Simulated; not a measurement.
## BPH$_{6}$O$_{3}$: geometry relaxation (part 1 of 2)

System: BPH$_{6}$O$_{3}$.
Method: RKS B3LYP-D4/def2-SVP.

The input holds or restrains some coordinates. It belongs to a series of runs on one base structure; here: pulled along the bonds that form and break, towards end A. Figures and captions count atoms from 1; the log counts them from 0 in places.

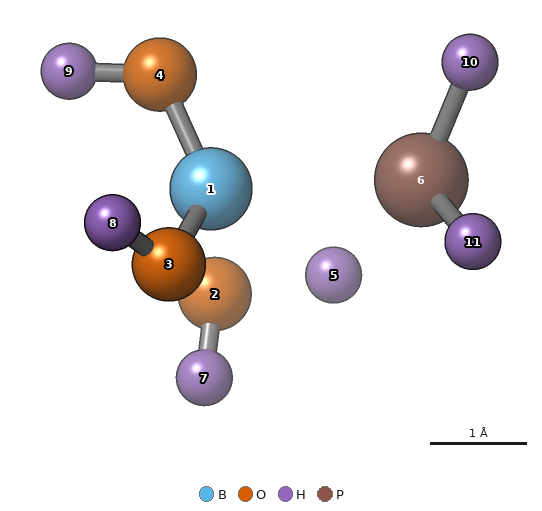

Figure 1. The starting structure (ball-and-stick view, seen at a tilt; atoms are numbered from 1 in the order of the input).

Key numbers

```json
{"quantity": "outcome", "value": "converged under the restraints of the input"}
{"quantity": "total energy", "value": "−16200.7291 eV"}
{"quantity": "mean-field energy", "value": "−16200.4024 eV"}
{"quantity": "largest force (length of the vector) at the end, held atoms and coordinates included", "value": "2.092 eV/Å"}
{"quantity": "hardware", "value": "2 threads of Arm Neoverse V1, 24 GiB of memory available, shared host"}
{"quantity": "wall time", "value": "32 s (CPU time 61 s)"}
{"quantity": "peak memory", "value": "0.22 GiB"}
```

Input
```yaml
crystal:
  periodic: [false, false, false]
  atoms:
    - { symbol: B, position_ang: [-0.3689, -0.011, -0.388] }
    - { symbol: O, position_ang: [1.0041, 1.0119, -0.769] }
    - { symbol: O, position_ang: [-0.1347, -1.1558, -1.1323] }
    - { symbol: O, position_ang: [-1.5244, 0.7219, -0.3915] }
    - { symbol: H, position_ang: [1.3365, 1.0092, 0.458] }
    - { symbol: P, position_ang: [0.4618, -0.0213, 1.679] }
    - { symbol: H, position_ang: [1.6311, 0.4466, -1.2279] }
    - { symbol: H, position_ang: [-0.9182, -1.5521, -1.5104] }
    - { symbol: H, position_ang: [-1.8911, 0.942, -1.2481] }
    - { symbol: H, position_ang: [-0.5253, -0.0895, 2.6369] }
    - { symbol: H, position_ang: [0.9291, -1.3018, 1.8933] }
basis:
  gaussian: { orbitals: def2-SVP }
hamiltonian:
  xc: b3lyp
  dispersion: d4
relax:
  f_tol: 0.15
  max_steps: 25
  restrain:
    - { distance: [0, 5], at: 3.21, k: 30.0 }
    - { distance: [4, 1], at: 2.27, k: 30.0 }
    - { distance: [0, 1], at: 1.5, k: 30.0 }
    - { distance: [4, 5], at: 1.38, k: 30.0 }
output:
  orbitals: {}
```

Run as:
```bash
dft run input.yaml --threads 2 --pin off --max-ram 3072MiB --backend cpu --events-out ev --progress --plain --runs-dir out
```

Output
```
The last accepted step is kept in [file] (removed where the run ends without a failure and the disk answers)
Engine: dft, aarch64-unknown-linux-gnu
Functional definition: B3LYP
  parameter a0 = 0.2
  parameter ax = 0.72
  parameter ac = 0.81
  exchange = (1 - a0 - ax)*slater_x + ax*b88_x + a0*exact_x
  correlation = (1 - ac)*vwn_rpa_c + ac*lyp_c
1095 factors; integrals over basis functions are off by at most 3.7e-4 eV
mean field evaluation 1: about -16187.9865 eV, gradient 7.5e1 eV
mean field evaluation 2: about -16172.2091 eV, gradient 1.2e2 eV
mean field evaluation 4: about -16197.6364 eV, gradient 6.4e0 eV
mean field evaluation 8: about -16197.7449 eV, gradient 7.8e-2 eV
mean field evaluation 16: about -16197.7450 eV, gradient 2.0e-5 eV
mean field -16197.74495697 eV, -595.2561479429 hartree, gradient 2.0e-5 eV, S^2 0.000000; 0 other end points of the search recorded, 0 dependent functions left out
the calculation of the forces begins
reference -16197.74518846 eV, -595.2561564500 hartree; 25, 25 occupied and 79, 79 virtual orbitals, 1095 factors
relax step   1: F+E_penalty+E_count = -16198.08952613 eV  Δ(F+E_penalty+E_count) = +0.000e0 eV  max|allowed force component| = 2.593e0 eV/Å  E_restraint = 33.32857058 eV  max|allowed force component, restraints' pulls added| = 3.551e1 eV/Å  Δτ_max = 0.0000 Å  (27 SCF iters, accepted)
  distance B 0 - P 5 = 2.2277 Å
  distance H 4 - O 1 = 1.2712 Å
  distance B 0 - O 1 = 1.7540 Å
  distance H 4 - P 5 = 1.8215 Å
these checks for a lower state are left out or cut short: starts, cluster_reference, orbital_swaps, neighbouring_geometries, increment
1095 factors; integrals over basis functions are off by at most 2.8e-4 eV
mean field -16197.01798571 eV, -595.2294322416 hartree, gradient 1.2e-5 eV, S^2 0.000000; 0 other end points of the search recorded, 0 dependent functions left out
[... from here on the field's lines of each further geometry are left out, up to the last ...]
relax step   2: F+E_penalty+E_count = -16197.35376669 eV  Δ(F+E_penalty+E_count) = +7.358e-1 eV  max|allowed force component| = 3.288e0 eV/Å  E_restraint = 15.76557693 eV  max|allowed force component, restraints' pulls added| = 2.598e1 eV/Å  Δτ_max = 0.1948 Å  (36 SCF iters, accepted)
relax step   3: F+E_penalty+E_count = -16197.70858227 eV  Δ(F+E_penalty+E_count) = -3.548e-1 eV  max|allowed force component| = 4.009e0 eV/Å  E_restraint = 5.14562566 eV  max|allowed force component, restraints' pulls added| = 1.463e1 eV/Å  Δτ_max = 0.1949 Å  (35 SCF iters, accepted)
relax step   4: F+E_penalty+E_count = -16198.85947151 eV  Δ(F+E_penalty+E_count) = -1.151e0 eV  max|allowed force component| = 3.150e0 eV/Å  E_restraint = 0.31144296 eV  max|allowed force component, restraints' pulls added| = 5.368e0 eV/Å  Δτ_max = 0.1948 Å  (34 SCF iters, accepted)
relax step   5: F+E_penalty+E_count = -16199.82528868 eV  Δ(F+E_penalty+E_count) = -9.658e-1 eV  max|allowed force component| = 1.977e0 eV/Å  E_restraint = 0.12939174 eV  max|allowed force component, restraints' pulls added| = 1.090e0 eV/Å  Δτ_max = 0.1984 Å  (29 SCF iters, accepted)
relax step   6: F+E_penalty+E_count = -16200.15587724 eV  Δ(F+E_penalty+E_count) = -3.306e-1 eV  max|allowed force component| = 1.753e0 eV/Å  E_restraint = 0.10922582 eV  max|allowed force component, restraints' pulls added| = 7.458e-1 eV/Å  Δτ_max = 0.2000 Å  (27 SCF iters, accepted)
relax step   7: F+E_penalty+E_count = -16200.36597986 eV  Δ(F+E_penalty+E_count) = -2.101e-1 eV  max|allowed force component| = 1.633e0 eV/Å  E_restraint = 0.09330628 eV  max|allowed force component, restraints' pulls added| = 8.506e-1 eV/Å  Δτ_max = 0.2000 Å  (28 SCF iters, accepted)
relax step   8: F+E_penalty+E_count = -16200.54686614 eV  Δ(F+E_penalty+E_count) = -1.809e-1 eV  max|allowed force component| = 1.404e0 eV/Å  E_restraint = 0.08381385 eV  max|allowed force component, restraints' pulls added| = 7.291e-1 eV/Å  Δτ_max = 0.1998 Å  (28 SCF iters, accepted)
relax step   9: F+E_penalty+E_count = -16200.66545779 eV  Δ(F+E_penalty+E_count) = -1.186e-1 eV  max|allowed force component| = 1.400e0 eV/Å  E_restraint = 0.07873185 eV  max|allowed force component, restraints' pulls added| = 4.291e-1 eV/Å  Δτ_max = 0.2000 Å  (28 SCF iters, accepted)
relax step  10: F+E_penalty+E_count = -16200.71683131 eV  Δ(F+E_penalty+E_count) = -5.137e-2 eV  max|allowed force component| = 1.413e0 eV/Å  E_restraint = 0.07772155 eV  max|allowed force component, restraints' pulls added| = 2.419e-1 eV/Å  Δτ_max = 0.2000 Å  (28 SCF iters, accepted)
the calculation of the forces begins
reference -16200.40241169 eV, -595.3538076026 hartree; 25, 25 occupied and 79, 79 virtual orbitals, 1095 factors
relax step  11: F+E_penalty+E_count = -16200.72890530 eV  Δ(F+E_penalty+E_count) = -1.207e-2 eV  max|allowed force component| = 1.439e0 eV/Å  E_restraint = 0.07550326 eV  max|allowed force component, restraints' pulls added| = 7.758e-2 eV/Å  Δτ_max = 0.1467 Å  (30 SCF iters, accepted)
  distance B 0 - P 5 = 3.2245 Å
  distance H 4 - O 1 = 2.2742 Å
  distance B 0 - O 1 = 1.4335 Å
  distance H 4 - P 5 = 1.3997 Å
1095 factors; integrals over basis functions are off by at most 6.3e-4 eV
mean field evaluation 96: about -16200.3596 eV, gradient 1.0e0 eV
```

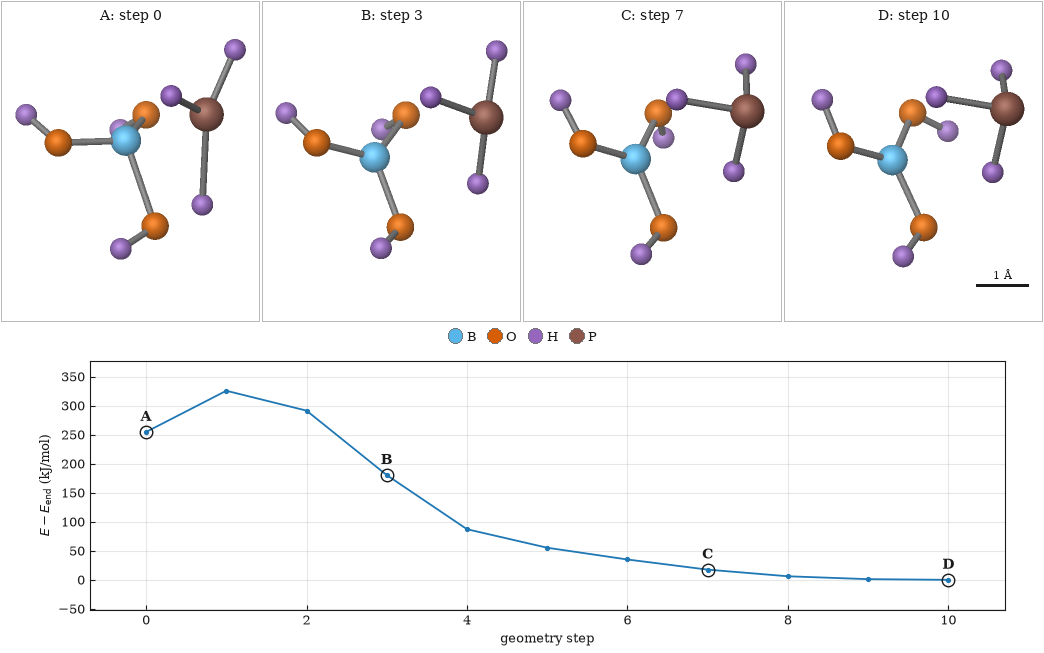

Figure 2. Frames of the restrained relaxation (ball-and-stick view, seen at a tilt) above the curves, on which the letters mark them (the first geometry is step 0 here and step 1 in the log).

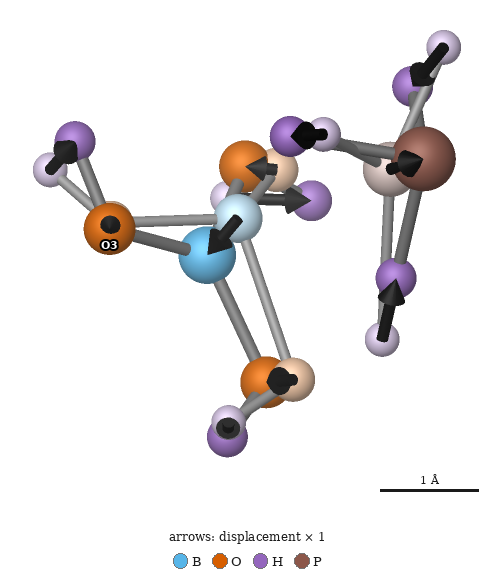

Figure 3. Start (faint) and end (solid) with the displacements as black arrows, at true length (ball-and-stick view, seen at a tilt). The two geometries are laid on each other by the best rigid fit. The atom that moves furthest after the best rigid fit is H9 (0.89 Å). Largest moves by element: H 0.89 Å, P 0.54 Å, B 0.53 Å, O 0.49 Å. Among the contacts that change: H5–P6 1.822 → 1.400 Å, B1–O2 1.754 → 1.434 Å, P6–H10 1.377 → 1.427 Å, B1–O3 1.385 → 1.360 Å. New bonds form: H5–P6 (1.82 → 1.40 Å). Among the angles that change: H5–P6–H10 147.0° → 93.3°, H5–P6–H11 117.8° → 93.6°, O2–B1–O3 103.5° → 119.3°. After 10 geometry steps the energy has fallen by 254.7 kJ/mol. The largest force component goes from 2.6 to 1.4 eV/Å. (Atoms are counted from 1 in the order of the input.)

```
mean field -16200.40218666 eV, -595.3537993327 hartree, gradient 1.2e-5 eV, S^2 0.000000; 1 other end points of the search recorded, 0 dependent functions left out
the calculation of the forces begins
reference -16200.40241169 eV, -595.3538076026 hartree; 25, 25 occupied and 79, 79 virtual orbitals, 1095 factors
Total energy: -16200.72913034 eV, -595.3658142912 hartree
Atom 0 at    -0.274244     0.041991    -0.906389 Å, force     1.240592     1.439472    -0.875946 eV/Å
Atom 1 at     0.708549     1.048608    -1.181878 Å, force    -1.353238    -1.377188     0.270560 eV/Å
Atom 2 at     0.053917    -1.268988    -1.061782 Å, force     0.005527    -0.048498    -0.003576 eV/Å
Atom 3 at    -1.536158     0.427118    -0.573772 Å, force    -0.046970     0.013717     0.017581 eV/Å
Atom 4 at     1.120327     0.666486     1.021891 Å, force     0.188557     0.251638    -0.331029 eV/Å
Atom 5 at     0.708713    -0.030459     2.163821 Å, force    -0.057383    -0.316868     0.871043 eV/Å
Atom 6 at     1.542144     0.640952    -1.450852 Å, force    -0.025028     0.000898     0.002186 eV/Å
Atom 7 at    -0.686656    -1.860223    -0.876874 Å, force     0.000401     0.021772    -0.006212 eV/Å
Atom 8 at    -1.630469     1.388082    -0.552989 Å, force     0.014447    -0.030996     0.010908 eV/Å
Atom 9 at    -0.673456     0.234939     1.928462 Å, force     0.022226     0.002157     0.014309 eV/Å
Atom 10 at     0.667333    -1.288407     1.490363 Å, force     0.010870     0.043895     0.030177 eV/Å
Dipole moment:    -0.125324    -0.062551    -0.194321 e Å
```

Trajectory as extended XYZ (Å, eV, eV/Å), 9 of the 11 frames kept, from step=1 to step=11
```
11
Properties=species:S:1:pos:R:3:forces:R:3 step=1 energy=-16198.08953
B    -0.3689   -0.0110   -0.3880    1.2799   0.3524   1.1468
O     1.0041    1.0119   -0.7690   -0.2120   0.0367   2.5930
O    -0.1347   -1.1558   -1.1323    0.4409   0.0293  -0.1179
O    -1.5244    0.7219   -0.3915   -0.3009   0.1108   0.4673
H     1.3365    1.0092    0.4580   -0.8108  -0.0563  -2.2844
P     0.4618   -0.0213    1.6790   -0.2035   0.3932  -1.7436
H     1.6311    0.4466   -1.2279    0.4065  -0.3255  -0.2393
H    -0.9182   -1.5521   -1.5104   -0.3810  -0.1288  -0.0516
H    -1.8911    0.9420   -1.2481   -0.0147   0.0466  -0.4511
H    -0.5253   -0.0895    2.6369   -0.7331   0.3758   0.7110
H     0.9291   -1.3018    1.8933    0.5286  -0.8341  -0.0302
```
